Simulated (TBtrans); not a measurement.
# Benzenediselenol between adatoms on two Au(111) faces, 3 x 3 cell: one junction, two ways to compute it

The conductance of a benzenediselenol between adatoms on two Au(111) faces, 3 x 3 cell, counted for one cell of the surface net, at zero bias, for electrons of each energy, on one geometry (PBE, SIESTA), by DZP basis; SZP basis. SZ, SZP and DZP are atomic-orbital bases of growing size. The atoms stand where they were built, without relaxation. Spin–orbit coupling is left out. Both spins are treated alike.

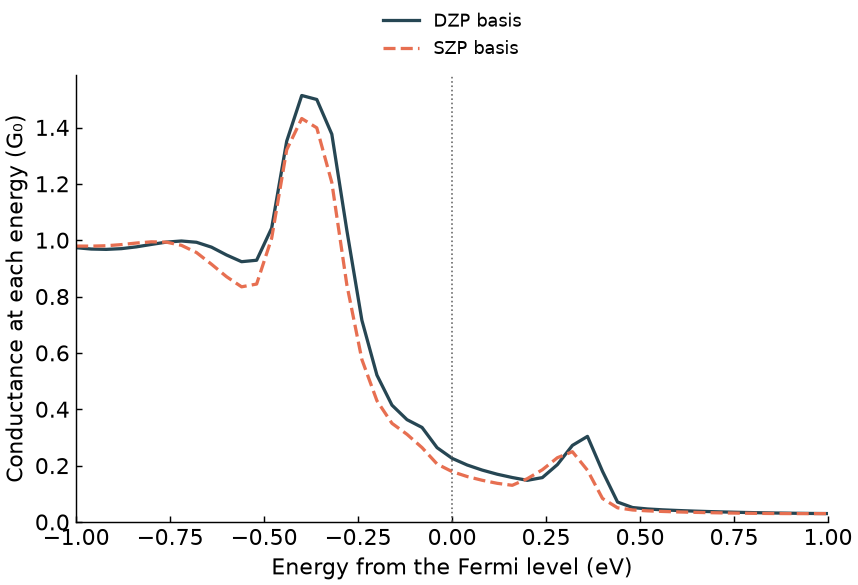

| run | conductance at the Fermi level (G₀ = 2e²/h) |
| --- | --- |
| DZP basis | 0.226 |
| SZP basis | 0.179 |

At the Fermi level the largest conductance, 0.226 G₀ (DZP basis), is 1.3 times the smallest, 0.179 G₀ (SZP basis). Over the whole window the curves differ from the first one by 0.06 (root mean square). The largest difference from the first one anywhere in the window is 0.19 G₀.

Wall times in the study that this comes from, which may hold more runs than are used here (TBtrans, transmission, PBE, H2Au37C3Se, 86 atoms, k-mesh 4×4×2, transverse mesh 4×4), all on 4 MPI ranks of Arm Neoverse V1, shared host:

| basis | wall time |
| --- | --- |
| DZP | 31 min |
| SZP | 10 min |

Each time is that of one step. Some steps read the files of earlier runs, which need not all be listed here.
